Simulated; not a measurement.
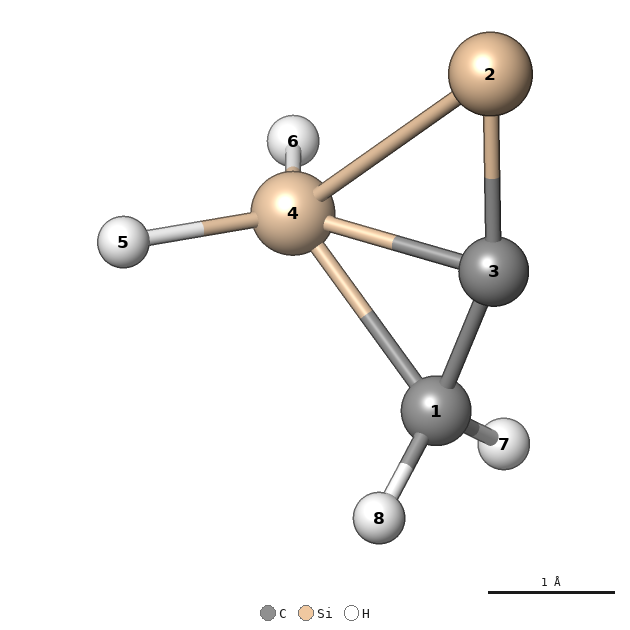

The geometry was computed by an optimisation with PBE0-D4/def2-TZVP. No frequency run is at hand to confirm it as a minimum.

**Which bond is the longest?**

Si2–Si4, 2.467 Å.

**What is the dihedral angle Si4–C1–C3–Si2?**

0° in size, that is syn (eclipsed).

Cost: the PBE0-D4/def2-TZVP run behind this (8 atoms in its input) took 32 s of wall time on 2 threads of Arm Neoverse V2. The host was shared, so the time is rough. The program was a development build.
